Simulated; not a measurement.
**Single-point calculation, with input and output: AlHSCl (charge −1)**

System: AlHSCl, charge −1, SMILES [SH-].[Al][Cl].
Method: B3LYP/6-311+G**, RKS, dispersion D3(BJ).

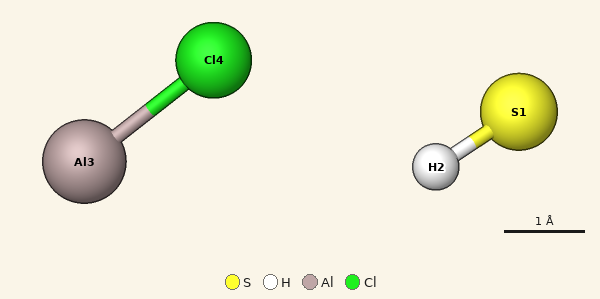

*The input geometry (ball-and-stick view, seen on its broad side; atoms are numbered from 1 in the order of the input). Sticks mark near contacts.*

Bond lengths as drawn: Al–Cl 2.13 Å and H–S 1.35 Å.

## Input file
```yaml
crystal:
  periodic: [false, false, false]
  atoms:
    - symbol: S
      position_ang: [0.574700, -0.187900, 0.295500]
    - symbol: H
      position_ang: [-0.574700, 0.187900, -0.295500]
    - symbol: Al
      position_ang: [-1.761930, 1.522470, -4.403460]
    - symbol: Cl
      position_ang: [-0.366960, 1.949830, -2.851430]
basis:
  gaussian:
    orbitals: 6-311+G_st__st_.json
total_charge: -1
hamiltonian:
  xc: {name: B3LYP}
  dispersion: d3bj
```

Run on 1 thread of Intel Xeon @ 2.70GHz, 189 GiB of memory available, shared host.

Run as:
```bash
dft run in.yaml --threads 1 --pin off --max-ram 2610MiB --events-out events.jsonl --progress --plain --runs-dir runs
```

## The program's output
```
Functional definition: B3LYP
  name "B3LYP"
  parameter a0 = 0.2
  parameter ax = 0.72
  parameter ac = 0.81
  exchange = (1 - a0 - ax)*slater_x + ax*b88_x + a0*exact_x
  correlation = (1 - ac)*vwn_rpa_c + ac*lyp_c
861 factors; their error is unknown
mean field evaluation 1: about -29974.6979 eV, gradient 1.7e1 eV
mean field evaluation 2: about -29885.1481 eV, gradient 8.0e1 eV
mean field evaluation 4: about -29975.6159 eV, gradient 5.8e0 eV
mean field evaluation 8: about -29975.8306 eV, gradient 1.6e-1 eV
mean field evaluation 16: about -29975.8462 eV, gradient 2.2e-4 eV
mean field evaluation 32: about -29975.3319 eV, gradient 4.8e0 eV
mean field -29975.84620905 eV, -1101.5920298242 hartree, gradient 1.0e-5 eV, S^2 0.000000; 6 other end points of the search recorded, 0 dependent functions left out
reference -29975.84645043 eV, -1101.5920386948 hartree; 24, 24 occupied and 75, 75 virtual orbitals, 861 factors
Total energy: -29975.99416848 eV, -1101.5974672330 hartree
```

## Summary

| quantity | value |
| --- | --- |
| outcome | converged |
| total energy | −1101.597467 hartree |
| SCF energy | −1101.592039 hartree |
| dispersion energy | −0.005429 hartree |
| basis functions | 99 |
| SCF solution under orbital rotations | stable |
| wall time | 7.5 s |
| peak memory | 0.2 GiB |
